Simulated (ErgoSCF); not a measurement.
# CH3LiO (SMILES [Li][O]C): levels of theory compared

We compute a comparison of 5 runs (HF/def2-SVP, BP86/6-31G, BLYP/def2-SVP, PBE/def2-SVP, PBE0/def2-SVP) of CH3LiO. 

Program for the calculation: ErgoSCF 3.8.

## Step 1: The system as given

CH3LiO has 6 atoms, charge 0, and is taken as a singlet. SMILES: `[Li][O]C`. Geometry: relaxed at PBE0-D4/def2-TZVP.

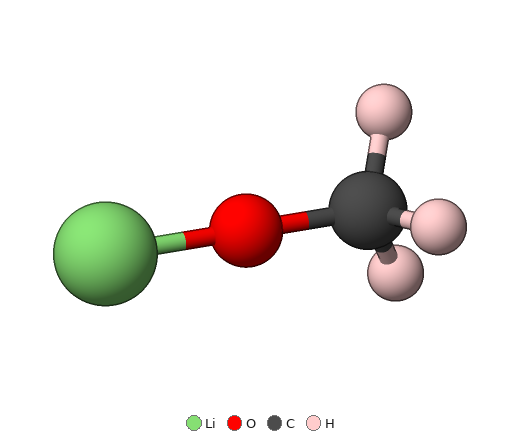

Viewed from a chosen angle; lithium green, oxygen red, carbon dark grey, hydrogen pink.

## Step 2: A single-point energy at HF/def2-SVP (run 1)

ergo.in

```
set_nthreads(1)
scf.max_number_of_iterations = 120
basis = "def2-SVP"
scf.output_mulliken_pop = 1
charge = 0
scf.use_diagonalization = 1
tmpdir = "."
molecule_inline Angstrom
Li -1.839400 -1.015400 -1.240600
O  -0.645300 -0.365700 -0.443200
C  0.389500 0.197500 0.247700
H  1.028500 -0.554300 0.746000
H  1.061700 0.790000 -0.399500
H  0.047100 0.884000 1.043500
EOF
run "HF"
```

The basis set def2-SVP is read from a file made from the Basis Set Exchange's data (not shown).

The run is started by

```
$ ergo ergo.in
```

The program printed:

```text
[...]
INSC SCF_general constructor, number of basis functions: 52
[...]
INSC Energy   1 =        -41.39155597938
[...]
INDE E_LUMO =          0.00994538968
[...]
INSC Energy  17 =       -121.84606278025  ( diff     -0.000000000000853 )
[...]
RESC CONVERGED after  17 iterations.
RESC FINAL ENERGY:       -121.84606278025
[...]
INSC SCF: dipole_moment_x [atomic units] =      -1.52566300
INSC SCF: dipole_moment_y [atomic units] =      -0.83006110
INSC SCF: dipole_moment_z [atomic units] =      -1.01884889
[...]
```

Run time: 6 s. Hardware: 1 thread of Arm Neoverse V2, shared host; peak memory 0.26 GiB.

## Step 3: A single-point energy at BP86/6-31G (run 2)

input.ego

```
set_nthreads(1)
tmpdir = "."
scf.use_diagonalization = 1
XC.radint = 1e-11
XC.angint = 41
basis = "6-31G"
scf.output_mulliken_pop = 1
XC.sparse_mode = 0
scf.max_number_of_iterations = 120
molecule_inline Angstrom
Li -1.839400 -1.015400 -1.240600
O  -0.645300 -0.365700 -0.443200
C  0.389500 0.197500 0.247700
H  1.028500 -0.554300 0.746000
H  1.061700 0.790000 -0.399500
H  0.047100 0.884000 1.043500
EOF
run "BP86"
```

The basis set 6-31G is read from a file made from the Basis Set Exchange's data (not shown).

The run is started by

```
$ ergo < input.ego
```

The program printed:

```text
[...]
INDF Weighted mixed functional:
[...]
INSC Energy   1 =        -68.56843101654
[...]
INDE E_LUMO =         -0.05414794601
[...]
INSC Energy  29 =       -122.63499817469  ( diff      0.000000000000369 )
[...]
RESC CONVERGED after  29 iterations.
RESC FINAL ENERGY:       -122.63499817469
[...]
INSC SCF: dipole_moment_x [atomic units] =      -1.27377935
INSC SCF: dipole_moment_y [atomic units] =      -0.69301399
INSC SCF: dipole_moment_z [atomic units] =      -0.85064545
[...]
```

It took 5.1 s on 1 thread of Arm Neoverse V2, shared host; peak memory 0.26 GiB.

Run 3 isn't shown in full; the table further down has it.

## Step 4: The energy at PBE/def2-SVP (run 4)

job.ego

```
set_nthreads(1)
molecule_inline Angstrom
Li      -1.839400      -1.015400      -1.240600
O       -0.645300      -0.365700      -0.443200
C        0.389500       0.197500       0.247700
H        1.028500      -0.554300       0.746000
H        1.061700       0.790000      -0.399500
H        0.047100       0.884000       1.043500
EOF
scf.use_diagonalization = 1
scf.output_mulliken_pop = 1
basis = "def2-SVP"
XC.angint = 41
charge = 0
tmpdir = "."
XC.sparse_mode = 0
XC.radint = 1e-11
scf.max_number_of_iterations = 120
run "PBE"
```

The basis set def2-SVP is read from a file made from the Basis Set Exchange's data (not shown).

The run is started by

```
$ ergo < job.ego
```

The program printed:

```text
[...]
INDF Weighted mixed functional:
[...]
INSC Energy   1 =        -46.42734248918
[...]
INDE E_LUMO =         -0.05418812560
[...]
INSC Energy  25 =       -122.42010922706  ( diff     -0.000000000002387 )
[...]
RESC CONVERGED after  25 iterations.
RESC FINAL ENERGY:       -122.42010922706
[...]
INSC SCF: dipole_moment_x [atomic units] =      -1.32311662
INSC SCF: dipole_moment_y [atomic units] =      -0.71987448
INSC SCF: dipole_moment_z [atomic units] =      -0.88357923
[...]
```

Run time: 7.5 s. Hardware: 1 thread of Arm Neoverse V2, shared host; peak memory 0.26 GiB.

## Step 5: The energy at PBE0/def2-SVP (run 5)

input.ego

```
set_nthreads("env")
scf.max_number_of_iterations = 120
basis = "def2-SVP"
tmpdir = "."
XC.angint = 41
scf.output_mulliken_pop = 1
XC.sparse_mode = 0
XC.radint = 1e-11
scf.use_diagonalization = 1
molecule_inline Angstrom
Li      -1.839400      -1.015400      -1.240600
O       -0.645300      -0.365700      -0.443200
C        0.389500       0.197500       0.247700
H        1.028500      -0.554300       0.746000
H        1.061700       0.790000      -0.399500
H        0.047100       0.884000       1.043500
EOF
run "PBE0"
```

The basis set def2-SVP is read from a file made from the Basis Set Exchange's data (not shown).

The run is started by

```
$ ergo < input.ego
```

The program printed:

```text
[...]
INDF Weighted mixed functional:
[...]
INSC Energy   1 =        -45.33903283244
[...]
INDE E_LUMO =         -0.03477106100
[...]
INSC Energy  27 =       -122.43016465198  ( diff     -0.000000000000568 )
[...]
RESC CONVERGED after  27 iterations.
RESC FINAL ENERGY:       -122.43016465198
[...]
INSC SCF: dipole_moment_x [atomic units] =      -1.40197735
INSC SCF: dipole_moment_y [atomic units] =      -0.76277754
INSC SCF: dipole_moment_z [atomic units] =      -0.93624388
[...]
```

Wall time 13 s (1 thread of Arm Neoverse V2, shared host); peak memory 0.26 GiB.

## Step 6: Overview of the runs

| run | level | integration grid | radint | energy (Eh) | dipole moment (D) | wall time |
| --- | --- | --- | --- | --- | --- | --- |
| 1 | HF/def2-SVP | – | – | -121.846063 | 5.12 | 6 s |
| 2 | BP86/6-31G | Turbo | 1e-11 | -122.634998 | 4.27 | 5.1 s |
| 3 | BLYP/def2-SVP | Turbo | 1e-11 | -122.542695 | 4.33 | 6.3 s |
| 4 | PBE/def2-SVP | Turbo | 1e-11 | -122.420109 | 4.44 | 7.5 s |
| 5 | PBE0/def2-SVP | Turbo | 1e-11 | -122.430165 | 4.70 | 13 s |

## Step 7: Summary of results

| quantity | value |
| --- | --- |
| run 5: total energy | -122.43016 Eh |
| run 5: dipole moment | 4.70 D |

The dipole moment (its size) runs from 4.27 D (BP86/6-31G) to 5.12 D (HF/def2-SVP). The two ends differ in method and basis. Totals of different functionals can't be ranked against each other. All runs together took 38 s, the longest 13 s.
